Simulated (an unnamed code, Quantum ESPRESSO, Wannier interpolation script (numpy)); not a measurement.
**Turning the moments of 1 ML Co on Ir(001), 1 substrate layers**

Aim: see how the Hall vector of 1 ML Co on Ir(001), 1 substrate layers follows the direction of the moments.

Method: PBE, plane waves, spinors with spin–orbit coupling; Wannier interpolation on the unnamed code's states.

## Step 1: Starting point

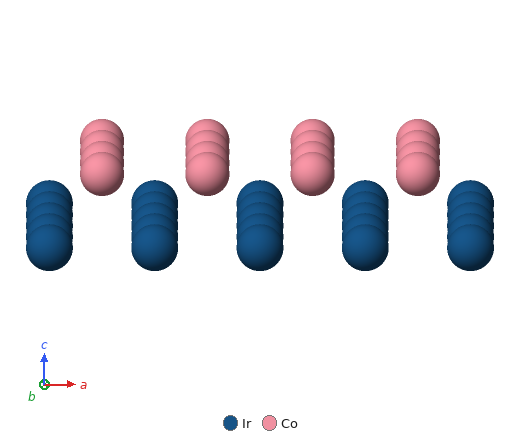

The cell as given, nearly edge on (iridium blue, cobalt pink). 4×4×1 cells are drawn. Some periodic images of atoms are drawn too.

The cell holds 2 atoms: 1 Ir and 1 Co. Its edges and angles: a = 2.709 Å, b = 2.709 Å, c = 15.765 Å, α = 90.0°, β = 90.0°, γ = 90.0°. pseudomorphic film on a typed substrate lattice, hard-sphere layer spacings, unrelaxed, 14 A of vacuum. Vacuum lies along c.

 

## Step 2: The state with spin–orbit coupling, the unnamed code

Anomalous and spin Hall currents need spin–orbit coupling here, so the states are spinors from the start. The run fixes the density and the energy scale for the windows of the Wannier step. With the coupling on, the direction of the moments lowers the symmetry and decides which components may be finite. A path through the zone is solved too, as a test for the model.

Starting order: parallel moments, majority spin along (0.00, 0.00, 1.00).

Input file input.yaml:

```yaml
crystal:
  lattice:
    - [2.709068, 0.0, 0.0]
    - [0.0, 2.709068, 0.0]
    - [0.0, 0.0, 15.764674]
  atoms:
    - { symbol: Ir, position: [0.0, 0.0, 0.444031] }
    - { symbol: Co, position: [0.5, 0.5, 0.555969], spin: 2.0, spin_axis: [0.0, 0.0, 1.0] }
kpoints:
  mp_grid: { grid: [8, 8, 1] }
  band_path:
    path: [[0.0, 0.0, 0.0], [0.0, 0.5, 0.0], [0.5, 0.5, 0.0], [0.0, 0.0, 0.0]]
    npoints: 15
scf:
  occupations: { method: fermi_dirac, width: 0.05 }
  n_extra_bands: 20
  max_iter: 120
hamiltonian:
  xc: pbe
  pseudopotentials: { kind: nc_fr }
magnetization:
  noncollinear: true
  spin_orbit: true
basis:
  ecutwfc: 1040.0
output:
  write_bands: true
  eigenvalues: true
checkpoint:
  write: ck
```

Run with:

```console
$ dft run input.yaml --threads 2 --pin off --max-ram 6144MiB --backend cpu --events-out ev --progress --plain --runs-dir out
```

Numbers of over 12 decimals in the logs are rounded to 6 here.

Log:

```text
Warning: basis.ecutwfc = 1040 eV is below the records' recommended 1306.14654 eV, and the density's cutoff is lower with it unless basis.ecutrho_ratio is high enough to keep the records' density cutoff: compare with a run at a higher cutoff
scf.n_extra_bands = 20 over 34 filled bands (N_el = 34.0): the run solves 54 bands
Engine: dft, aarch64-unknown-linux-gnu
Pseudopotentials: kind: nc_fr
[...]
k-point 0: bands = [... 30 lower, 0.1057, 0.1914, 0.9387, 1.2012, 1.2263, 1.6922, 1.7322, 1.8033, ... 16 higher]
  k-point 1: bands = [... 30 lower, 0.0718, 0.4656, 0.9317, 1.0779, 1.1373, 1.2421, 1.4147, 1.6448, ... 16 higher]
  k-point 2: bands = [... 30 lower, 0.0744, 0.3791, 0.6339, 1.0113, 1.1522, 1.3867, 1.4543, 1.8815, ... 16 higher]
  k-point 14: bands = [... 30 lower, 1.1055, 1.8016, 1.9275, 2.0457, 3.5671, 3.7129, 4.8944, 4.9651, ... 16 higher]
[key lines of the parts left out:]
SCF converged after 25 iterations
Magnetization: |M| = 2.2699 μB,  M = (+0.0000, +0.0000, +2.2699) μB
Free energy (F): -7300.297769 eV
Fermi energy:    1.250343 eV
```

The job ended after 5.3 min (2 threads of Arm Neoverse N1, shared host; peak memory 1.4 GiB; 11 min of CPU time).

Numbers from this step:

```
Fermi energy  : 1.250 eV
magnetization : 2.270 μB
```

The run ends ferromagnetic, in the typed pattern.

The cutoff lies under the one recommended for these potentials, to save time; total energies need not be converged at it.

## Step 3: Wannier functions

The dense sums are done on a tight-binding model made from this coarse mesh. The frozen window covers the Fermi energy, where the model has to be best; the outer window reaches high to give the trial orbitals states to project on.

Trial orbitals: Ir 6s, Ir 6p, Ir 5d, Co 4s, Co 4p and Co 3d (36 spinor functions). The windows are counted from the Fermi energy of the run before: outer to 38.0 eV above it, frozen to 3.0 eV.

input.yaml, the sections that differ from step 2:

```yaml
kpoints:
  mp_grid: { grid: [8, 8, 1] }
checkpoint:
  read: ck
  post_process_only: true
output:
  wannier:
    kmesh: [5, 5, 1]
    projections:
      - { species: Ir, l: s, shell: 6 }
      - { species: Ir, l: p, shell: 6 }
      - { species: Ir, l: d, shell: 5 }
      - { species: Co, l: s, shell: 4 }
      - { species: Co, l: p, shell: 4 }
      - { species: Co, l: d, shell: 3 }
    seedname: w
    disentanglement: { window: [-6.72, 39.25], frozen_window: [-6.72, 4.25] }
# crystal, scf, hamiltonian, magnetization, basis: as in step 2
```

Log:

```text
[...]
Ir: the file doesn't list 6p, so it is added from the neutral free atom
Co: the file doesn't list 4p, so it is added from the neutral free atom
[...]
Crystal: 2 atoms, lattice volume = 115.698 Å³
Basis set: ecut = 1040 eV, 8787 PW (Γ)
Bands: 54, of which v1, the nominal top of the filled ones, is band 34 counted from 1 (33 counted from 0)
Symmetry: 4 space group operations + 4 with time reversal
[...]
--- Band table (eV; the first three rows and the last of 15) ---
  k-point 0: bands = [... 30 lower, 0.1057, 0.1914, 0.9387, 1.2012, 1.2263, 1.6922, 1.7322, 1.8033, ... 16 higher]
  k-point 1: bands = [... 30 lower, 0.0718, 0.4656, 0.9317, 1.0779, 1.1373, 1.2421, 1.4147, 1.6448, ... 16 higher]
  k-point 2: bands = [... 30 lower, 0.0744, 0.3791, 0.6339, 1.0113, 1.1522, 1.3867, 1.4543, 1.8815, ... 16 higher]
  k-point 14: bands = [... 30 lower, 1.1055, 1.8016, 1.9275, 2.0457, 3.5671, 3.7129, 4.8944, 4.9651, ... 16 higher]
[key lines of the parts left out:]
Magnetization: |M| = 2.2699 μB,  M = (+0.0000, +0.0000, +2.2699) μB
Free energy (F): -7300.297769 eV
Fermi energy:    1.250343 eV
```

The job ended after 14 min (2 threads; peak memory 2.3 GiB).

The run wrote the overlaps, projections and energies for the next step.

## Step 4: Berry-phase sums

Now the model is summed over the zone. Several meshes show the convergence; the finer ones use the symmetry of the state to skip equivalent points.

A script picks the subspace from the projections, lowers the spread by a short descent, and takes spin and orbital operators from the orthonormalised projections. Pairs of states closer than 0.02 eV are damped in the spin and orbital sums (the key broadening serves the optics alone). Meshes are rounded to multiples of the Wannier mesh, and the results are averaged over the point group, which imposes its zeros and equalities. The tops of the windows are set anew from the energies on the Wannier mesh. The cell holds 15.8 Å along the normal, vacuum included. Logs give S/cm of that cell; tables and results give the sheet's conductance, and components with a current or field along the normal have no meaning. The axis is that of the majority spin, which the programs print as a positive magnetization.

Input file berry.in:

```
seed = w
model = projections
fermi_energy = 1.25034
temperature = 300
threads = 2
electrons = 18
moments = 0.000 0.000 0.304  -0.000 -0.000 1.837
meshes = 60 60 1  130 130 1  195 195 1
reduce_mesh = true
outer_window = -6.72 39.17
frozen_window = -6.72 4.25
subspace_iterations = 15
spread_steps = 150
start = atomic
broadening = 0.05
plane = -0.5 -0.5 -0.0  1 0 0  0 1 0
plane_points = 61
node_window = 0.2
node_mesh = 14
tight_binding_limit = true
bands_file = bands.tsv
path = 0 0 0  0 0.5 0  0.5 0.5 0  0 0 0
check_window = 1.5
```

Run with:

```console
$ python berry.py berry.in
```

Log:

```text
Wannier interpolation of Berry-phase quantities

 bands 163, functions 36, k-points 25 (5 5 1), neighbours 6
 states in the outer window: 132 to 146; frozen: 22 to 26
 subspace: Omega_I = 28.1227 A^2 after 15 iterations; least singular value of the projections 9.03e-02; spread descent 60 steps; share on the trial orbitals 0.9636
 total spread 38.9137 A^2
   n      centre (A)                     spread (A^2)
   1    0.0000    0.0000    7.6574     1.2725
   2    0.0000    0.0000    7.6671     1.2846
   3    0.0000    0.0000    5.8241     1.2300
   4    0.0000    0.0000    5.8226     1.2562
   5    0.0000    0.0000    6.5556     1.5671
   6    0.0000    0.0000    6.5604     1.5798
[...]
sums are averaged over 8 operations of the point group (4 with time reversal)
 Fermi level of the model for 18 electrons at 300 K: 1.2226 eV (-28 meV from the typed one)

 bands on the path within 1.5 eV of the Fermi level: miss against the run's own, r.m.s. 9.2 meV, largest 78 meV (908 levels)
 model ready after 14 s

 anomalous Hall conductivity at the Fermi level (S/cm)
   mesh            T = 0: yz          zx          xy    |  T: yz          zx          xy       seconds   points summed
   60   60    1          0.0         0.0       -56.1  |         0.0         0.0      -305.5       9.2      3600
  130  130    1          0.0         0.0       -65.0  |         0.0         0.0      -319.9       6.8      2625
  195  195    1          0.0         0.0       -59.2  |         0.0         0.0      -326.8      13.5      5250
 mesh 60 60 1: spin Hall z:xy x:yz y:zx      22.6      12.1     -14.4; orbital     985.3    -255.2     618.3; Nernst   0.000   0.000   0.285
 mesh 130 130 1: spin Hall z:xy x:yz y:zx      14.3      13.0     -16.2; orbital     983.8    -253.8     624.6; Nernst   0.000   0.000   0.538
 mesh 195 195 1: spin Hall z:xy x:yz y:zx      15.3      13.0     -15.4; orbital     984.3    -253.9     621.7; Nernst   0.000   0.000   0.539
 without the off-diagonal position elements, mesh 130 130 1, at T:         0.0         0.0      -314.9
 largest part removed by the averaging on the shifted mesh 60 60 1 (noise of model and mesh): ahc 0, shc 35, ohc 154

 at the Fermi level, T = 300 K: states below 18.000, density of states 2.833 /eV a cell
 anomalous Nernst conductivity yz zx xy (A/(m K)):     0.000     0.000     0.539
 plasma energies xx yy zz (eV):    3.071    3.071    0.000
 spin moment of the model (muB):    0.000    0.000    2.445
 orbital moment about the atoms (muB):   0.0000   0.0000   0.1467
 spin Hall conductivity ((hbar/e) S/cm); rows current, columns field
   x         0.0        0.0        0.0
             0.0        0.0       13.0
             0.0       15.4        0.0
   y         0.0        0.0      -13.0
             0.0        0.0        0.0
           -15.4        0.0        0.0
   z         0.0       15.3        0.0
           -15.3        0.0        0.0
             0.0        0.0        0.0
 orbital (atom-centred) Hall conductivity ((hbar/e) S/cm); rows current, columns field
   x         0.0        0.0        0.0
             0.0        0.0     -253.9
             0.0     -621.7        0.0
   y         0.0        0.0      253.9
             0.0        0.0        0.0
           621.7        0.0        0.0
   z         0.0      984.3        0.0
          -984.3        0.0        0.0
             0.0        0.0        0.0
 Berry curvature dipole D_ab:   0.0000   0.0144   0.0000  -0.0144   0.0000   0.0000   0.0000   0.0000   0.0000

[...]
curvature map on 61 x 61 points: largest |Omega| x y z (A^2)       28.3       28.3      660.8

 touching points of neighbouring bands within 0.2 eV: 0 found (1 s; the search isn't exhaustive)
    k (fractional)              lower band  E-EF (eV)  Chern number

 done after 55 s
```

Elapsed: 56 s, on 2 threads; peak memory 0.35 GiB.

The model's spin moment lies too far from the self-consistent one (limit: 5 % plus 0.06 μB), so its sums are not taken as properties.

Read from the output:

```yaml
least_singular_value_of_the_projections: 0.09030
miss_along_the_path_near_the_fermi_energy_r_m_s: 0.009214 eV
miss_along_the_path_near_the_fermi_energy_largest: 0.07820 eV
```

## Step 5: Self-consistent run, the unnamed code

The moments are set along another axis, and the chain is run anew.

Starting order: parallel moments, majority spin along (1.00, 0.00, 0.00).

input.yaml, the sections that differ from step 3:

```yaml
crystal:
  lattice:
    - [2.709068, 0.0, 0.0]
    - [0.0, 2.709068, 0.0]
    - [0.0, 0.0, 15.764674]
  atoms:
    - { symbol: Ir, position: [0.0, 0.0, 0.444031] }
    - { symbol: Co, position: [0.5, 0.5, 0.555969], spin: 2.0, spin_axis: [1.0, 0.0, 0.0] }
kpoints:
  mp_grid: { grid: [8, 8, 1] }
  band_path:
    path: [[0.0, 0.0, 0.0], [0.0, 0.5, 0.0], [0.5, 0.5, 0.0], [0.0, 0.0, 0.0]]
    npoints: 15
output:
  write_bands: true
  eigenvalues: true
checkpoint:
  write: ck
# scf, hamiltonian, magnetization, basis: as in step 3
```

Run with:

```console
$ dft run input.yaml --threads 2 --pin off --max-ram 6144MiB --backend cpu --events-out ev --progress --plain --runs-dir out
```

Log:

```text
[...]
Crystal: 2 atoms, lattice volume = 115.698 Å³
Basis set: ecut = 1040 eV, 8787 PW (Γ)
Bands: 54, of which v1, the nominal top of the filled ones, is band 34 counted from 1 (33 counted from 0)
Symmetry: 2 space group operations + 2 with time reversal
[...]
k-points: 40 of 64
[...]
k-point 0: bands = [... 30 lower, 0.1425, 0.3016, 1.0127, 1.0959, 1.2191, 1.6062, 1.7681, 1.9520, ... 16 higher]
  k-point 1: bands = [... 30 lower, 0.1744, 0.5548, 0.8601, 1.1297, 1.1331, 1.1531, 1.3287, 1.7511, ... 16 higher]
  k-point 2: bands = [... 30 lower, 0.1886, 0.4602, 0.5003, 1.0029, 1.1597, 1.2504, 1.5165, 1.9076, ... 16 higher]
  k-point 39: bands = [... 30 lower, 0.1748, 0.6393, 0.8083, 0.9382, 1.5335, 2.0062, 2.6547, 3.2435, ... 16 higher]
[key lines of the parts left out:]
SCF converged after 26 iterations
Magnetization: |M| = 2.3548 μB,  M = (+2.3548, +0.0000, +0.0000) μB
Free energy (F): -7300.295692 eV
Fermi energy:    1.239896 eV
```

Run time: 11 min. Hardware: 2 threads; peak memory 1.7 GiB.

Numbers from this step:

```
Fermi energy  : 1.240 eV
magnetization : 2.355 μB
```

The run ends ferromagnetic, in the typed pattern.

## Step 6: The Wannier set

The Wannier step is made anew for this run.

Trial orbitals: Ir 6s, Ir 6p, Ir 5d, Co 4s, Co 4p and Co 3d (36 spinor functions). The windows are counted from the Fermi energy of the run before: outer to 38.0 eV above it, frozen to 3.0 eV.

input.yaml, the sections that differ from step 5:

```yaml
kpoints:
  mp_grid: { grid: [8, 8, 1] }
checkpoint:
  read: ck
  post_process_only: true
output:
  wannier:
    kmesh: [5, 5, 1]
    projections:
      - { species: Ir, l: s, shell: 6 }
      - { species: Ir, l: p, shell: 6 }
      - { species: Ir, l: d, shell: 5 }
      - { species: Co, l: s, shell: 4 }
      - { species: Co, l: p, shell: 4 }
      - { species: Co, l: d, shell: 3 }
    seedname: w
    disentanglement:
      window: [-6.73, 39.24]
      frozen_window: [-6.73, 4.24]
      conv_tol: 1.0e-07
      mix: 1.0
    minimise: true
    conv_tol: 1.0e-05
    max_iter: 1500
    write_tb: true
    ahc: { kmesh: [20, 20, 1], sigma_tolerance_s_per_cm: 25.0 }
# crystal, scf, hamiltonian, magnetization, basis: as in step 5
```

Log:

```text
Warning: basis.ecutwfc = 1040 eV is below the records' recommended 1306.14654 eV, and the density's cutoff is lower with it unless basis.ecutrho_ratio is high enough to keep the records' density cutoff: compare with a run at a higher cutoff
Ir: the file doesn't list 6p, so it is added from the neutral free atom
Co: the file doesn't list 4p, so it is added from the neutral free atom
[...]
--- Band table (eV; the first three rows and the last of 40) ---
  k-point 0: bands = [... 30 lower, 0.1425, 0.3016, 1.0127, 1.0959, 1.2191, 1.6062, 1.7681, 1.9520, ... 16 higher]
  k-point 1: bands = [... 30 lower, 0.1744, 0.5548, 0.8601, 1.1297, 1.1331, 1.1531, 1.3287, 1.7511, ... 16 higher]
  k-point 2: bands = [... 30 lower, 0.1886, 0.4602, 0.5003, 1.0029, 1.1597, 1.2504, 1.5165, 1.9076, ... 16 higher]
  k-point 39: bands = [... 30 lower, 0.1748, 0.6393, 0.8083, 0.9382, 1.5335, 2.0062, 2.6547, 3.2435, ... 16 higher]
[key lines of the parts left out:]
Magnetization: |M| = 2.3548 μB,  M = (+2.3548, -0.0000, -0.0000) μB
Free energy (F): -7300.295692 eV
Fermi energy:    1.239896 eV
```

Elapsed: 28 min, on 2 threads; peak memory 2.9 GiB.

The run was cut off at its time limit.

The step ended without the program's own results, at its time limit. The overlaps were written before that, so the next step builds its model from them.

## Step 7: Interpolation on dense meshes

The script again builds its own model from the overlaps and sums it.

Input file berry.in:

```
seed = w
model = projections
fermi_energy = 1.23990
temperature = 300
threads = 2
electrons = 18
moments = 0.348 0.000 0.000  1.858 0.000 -0.000
meshes = 45 45 1  95 95 1  145 145 1
reduce_mesh = true
outer_window = -6.73 39.16
frozen_window = -6.73 4.24
subspace_iterations = 15
spread_steps = 150
start = atomic
broadening = 0.1
plane = -0.5 -0.5 -0.0  1 0 0  0 1 0
plane_points = 61
node_window = 0.2
node_mesh = 14
tight_binding_limit = true
bands_file = bands.tsv
path = 0 0 0  0 0.5 0  0.5 0.5 0  0 0 0
check_window = 1.5
```

Run with:

```console
$ python berry.py berry.in
```

Log:

```text
Wannier interpolation of Berry-phase quantities

 bands 163, functions 36, k-points 25 (5 5 1), neighbours 6
 states in the outer window: 132 to 146; frozen: 22 to 26
 subspace: Omega_I = 28.1750 A^2 after 15 iterations; least singular value of the projections 9.03e-02; spread descent 150 steps; share on the trial orbitals 0.9639
 total spread 36.1466 A^2
   n      centre (A)                     spread (A^2)
   1    0.5047   -0.3734    7.2329     1.1915
   2   -0.5274    0.3246    7.2649     1.2160
   3    0.2504   -0.1361    6.0109     1.2761
   4   -0.2708    0.1092    6.0047     1.2780
   5   -0.3646   -0.1995    6.5444     1.2141
   6    0.4124    0.1363    6.4742     1.2598
[...]
sums are averaged over 4 operations of the point group (2 with time reversal)
 Fermi level of the model for 18 electrons at 300 K: 1.2172 eV (-23 meV from the typed one)

 bands on the path within 1.5 eV of the Fermi level: miss against the run's own, r.m.s. 10.4 meV, largest 86 meV (914 levels)
 model ready after 22 s

 anomalous Hall conductivity at the Fermi level (S/cm)
   mesh            T = 0: yz          zx          xy    |  T: yz          zx          xy       seconds   points summed
   45   45    1         -2.5         0.0         0.0  |         7.7         0.0         0.0       5.3      2025
   95   95    1          4.3         0.0         0.0  |         9.6         0.0         0.0      12.2      4750
  145  145    1          5.4         0.0         0.0  |         9.6         0.0         0.0      27.4     10875
 mesh 45 45 1: spin Hall z:xy x:yz y:zx    -287.2      23.2      54.9; orbital     902.0    -248.1     476.6; Nernst  -0.025   0.000   0.000
 mesh 95 95 1: spin Hall z:xy x:yz y:zx    -285.3      23.0      60.1; orbital     906.3    -246.9     462.4; Nernst  -0.035   0.000   0.000
 mesh 145 145 1: spin Hall z:xy x:yz y:zx    -290.3      23.0      60.7; orbital     900.9    -247.0     464.4; Nernst  -0.031   0.000   0.000
 without the off-diagonal position elements, mesh 95 95 1, at T:         8.7         0.0         0.0
 largest part removed by the averaging on the shifted mesh 45 45 1 (noise of model and mesh): ahc 22, shc 30, ohc 108

 at the Fermi level, T = 300 K: states below 18.000, density of states 2.786 /eV a cell
 anomalous Nernst conductivity yz zx xy (A/(m K)):    -0.031     0.000     0.000
 plasma energies xx yy zz (eV):    3.199    3.210    0.000
 spin moment of the model (muB):    2.488    0.000    0.000
 orbital moment about the atoms (muB):   0.1790   0.0000   0.0000
 spin Hall conductivity ((hbar/e) S/cm); rows current, columns field
   x         0.0        0.0        0.0
             0.0        0.0       23.0
             0.0      -32.3        0.0
   y         0.0        0.0      -18.7
             0.0        0.0        0.0
            60.7        0.0        0.0
   z         0.0     -290.3        0.0
            19.8        0.0        0.0
             0.0        0.0        0.0
 orbital (atom-centred) Hall conductivity ((hbar/e) S/cm); rows current, columns field
   x         0.0        0.0        0.0
             0.0        0.0     -247.0
             0.0     -751.8        0.0
   y         0.0        0.0      221.6
             0.0        0.0        0.0
           464.4        0.0        0.0
   z         0.0      900.9        0.0
          -602.7        0.0        0.0
             0.0        0.0        0.0
 Berry curvature dipole D_ab:   0.0000   0.0022   0.0000   0.0007   0.0000   0.0000   0.0000   0.0000   0.0000

[...]
curvature map on 61 x 61 points: largest |Omega| x y z (A^2)       32.6       30.2     1215.5

 touching points of neighbouring bands within 0.2 eV: 0 found (1 s; the search isn't exhaustive)
    k (fractional)              lower band  E-EF (eV)  Chern number

 done after 81 s
```

It took 82 s on 2 threads; peak memory 0.35 GiB.

Counting electrons on the dense mesh moves the Fermi energy by -23 meV from the typed one; the mesh and smearing of the self-consistent run and the miss of the model all enter. All sums of the script use the moved value.

The model follows the run's bands within 1.5 eV of the Fermi energy to 10 meV r.m.s. and 86 meV at worst, inside the 50 and 400 meV that were set as limits.

The magnetic point group allows no Hall current in the plane, so the Hall and Nernst sums vanish at every filling.

## Step 8: Outcome

```
comparison : none obtained
```

In words: Fewer than two runs gave values that stand (spin along (0.00, 0.00, 1.00): the model's moment is off), so the series gives no comparison.

[Logs and program files are shortened in this print: banners, set-up blocks, solver, clock and traceback lines can be left out without a mark of their own.]

[Logs are printed without paths, hosts, clocks, repeated set-up lines and the standing remarks that a program may print on its own settings, such as how far it seeks lower states.]

[Hosts, paths, dates, database ids (printed as entryN), source tags and the programs' standing remarks are cut or masked in the printed files.]

[Where a cell is said to come from a database of computed structures, the database is the Materials Project.]

[Lattice constants of own cells that a recipe calls measured were typed without a cited source.]

[This study's Quantum ESPRESSO runs used version 7.5.]
